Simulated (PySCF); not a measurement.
**Run report: C4H12AlAs, excited-state calculation**

C4H12AlAs, computed with TDDFT PBE0/def2-SVPD, vertical, gas phase, core orbitals frozen in the response (PySCF 2.14.0).

The geometry comes from this level: GFN2-xTB.

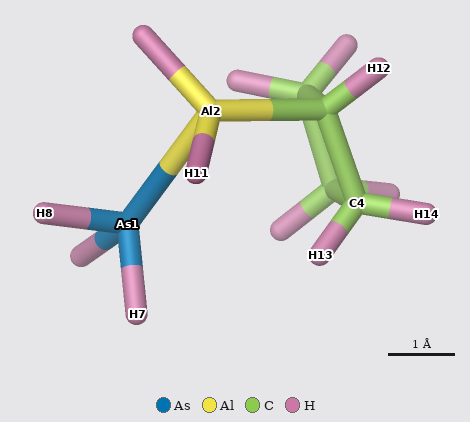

**Figure 1.** The structure as given in the input (stick view, seen at a tilt; atoms are numbered from 1 in the order of the input). Sticks mark near contacts.

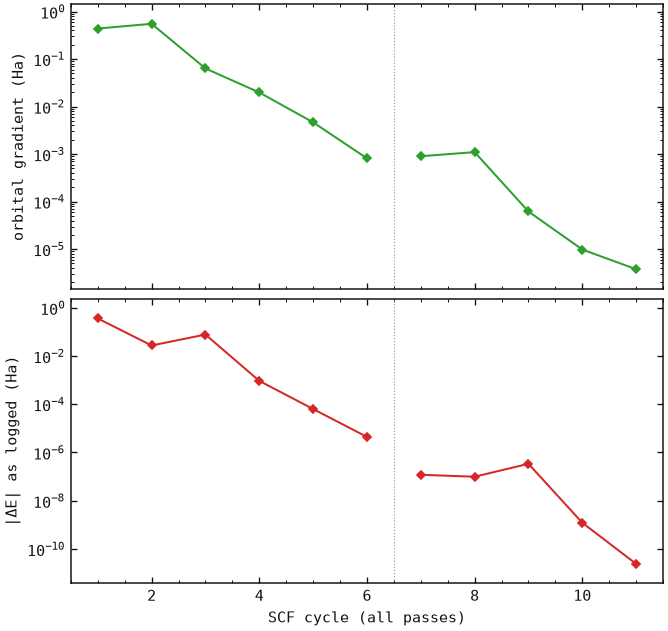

**Figure 2.** Convergence of the self-consistent field: orbital gradient and size of the energy change against the SCF cycle. The dotted line marks the change from a coarse to the final integration grid. The first 6 cycles use a coarse grid, the final grid takes over at cycle 7, and the field converges after 11 cycles in all.

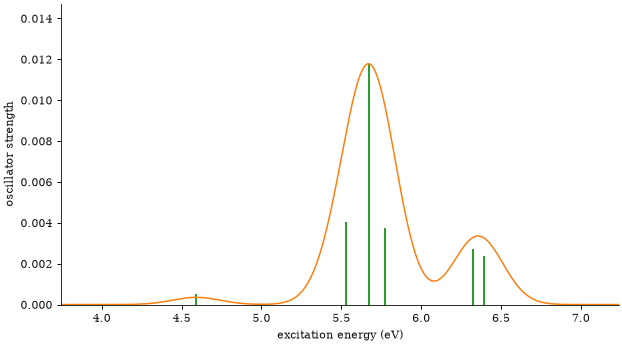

**Figure 3.** Computed excitations as sticks (degenerate states added up, dark ones marked on the axis), with a Gaussian envelope of 0.35 eV full width at half maximum, scaled to the tallest. Of the 6 states the lowest lies at 4.59 eV (f = 0.001); the strongest line is at 5.68 eV, or 218 nm (f = 0.012).

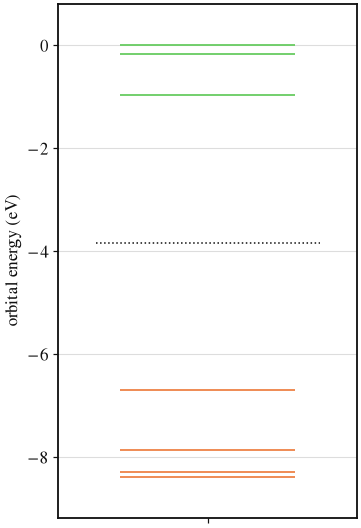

**Figure 4.** Orbital energies near the frontier; the dotted line parts filled from empty levels, and levels within 0.02 eV of each other stand side by side. Highest filled −6.70 eV, lowest empty −0.97 eV, 5.73 eV apart.

These pictures come from the run below.

### Input
```
{"job": {"kind": "uv", "xc": "PBE0", "basis": "def2-SVPD", "nstates": 6, "ntriplets": 2}, "charge": 0, "multiplicity": 1}
As     1.958112     0.265458    -0.999671
Al     1.024240    -1.278177     0.894215
C     -0.885829    -0.649827     0.894127
C     -0.992952     0.899499     0.868915
C     -1.456021     0.843599    -0.589917
C     -1.428090    -0.687286    -0.562062
H      2.525365     1.533178    -0.467507
H      3.302710    -0.358617    -1.004659
H      2.137287     0.752166    -2.408112
H      1.408888    -2.609973     0.168449
H      2.090093    -0.636798     1.857988
H     -1.612100    -1.080889     1.593296
H     -0.034775     1.420117     1.016089
H     -1.725927     1.322827     1.554387
H     -2.439956     1.275803    -0.769740
H     -0.744536     1.288775    -1.298537
H     -2.403464    -1.155745    -0.683613
H     -0.731804    -1.137791    -1.288633
```

The first line tells a small driver script what to run in PySCF; the rest is the geometry in Å.

Command:
```bash
OMP_NUM_THREADS=1 python <driver script> task.json out
```

### Output
```
coarse grid: 64072 points
cycle   1  E = -2636.7900198149  dE = -3.606e-01  |g| = 4.382e-01  |ddm| = 5.978e+00
cycle   2  E = -2636.7627002163  dE =  2.732e-02  |g| = 5.516e-01  |ddm| = 1.696e+00
cycle   3  E = -2636.8402817138  dE = -7.758e-02  |g| = 6.335e-02  |ddm| = 9.455e-01
cycle   4  E = -2636.8412112248  dE = -9.295e-04  |g| = 1.982e-02  |ddm| = 1.987e-01
cycle   5  E = -2636.8412745558  dE = -6.333e-05  |g| = 4.658e-03  |ddm| = 4.573e-02
cycle   6  E = -2636.8412789847  dE = -4.429e-06  |g| = 8.152e-04  |ddm| = 1.329e-02
final grid: 134264 points
cycle   7  E = -2636.8413062479  dE = -1.191e-07  |g| = 9.040e-04  |ddm| = 1.587e-02
cycle   8  E = -2636.8413061490  dE =  9.893e-08  |g| = 1.101e-03  |ddm| = 4.253e-03
cycle   9  E = -2636.8413064886  dE = -3.396e-07  |g| = 6.207e-05  |ddm| = 2.157e-03
cycle  10  E = -2636.8413064898  dE = -1.223e-09  |g| = 9.833e-06  |ddm| = 1.599e-04
cycle  11  E = -2636.8413064899  dE = -2.410e-11  |g| = 3.794e-06  |ddm| = 5.039e-05
converged SCF energy = -2636.8413064899

Static polarisability (au): isotropic 107.951, principal 96.051 112.495 115.308

Singlet excitations
state   eV       nm        f      main configurations
  1   4.5906    270.1   0.00052   H->L 0.99
  2   5.5287    224.3   0.00406   H->L+1 0.96
  3   5.6756    218.5   0.01178   H-1->L 0.98
  4   5.7715    214.8   0.00375   H->L+2 0.94
  5   6.3229    196.1   0.00270   H-2->L 0.99
  6   6.3954    193.9   0.00238   H-3->L 0.87, H->L+3 0.12

Triplet excitations (Tamm-Dancoff, eV): 4.4231 5.2624
```

### Key numbers

| quantity | value |
| --- | --- |
| outcome | converged |
| total energy | −2636.841306 hartree |
| HOMO | −6.70 eV |
| LUMO | −0.97 eV |
| dipole moment | 2.59 D |
| mean polarisability | 107.95 a.u. |
| lowest singlet excitation | 4.59 eV |
| hardware | 1 CPU thread, shared host |
| wall time | 74 s |
| peak memory | 0.94 GiB |

Spin–orbit coupling is left out, which matters for the heavy atoms.

Hardware: one thread of Arm Neoverse N1. The machine was shared with other jobs.
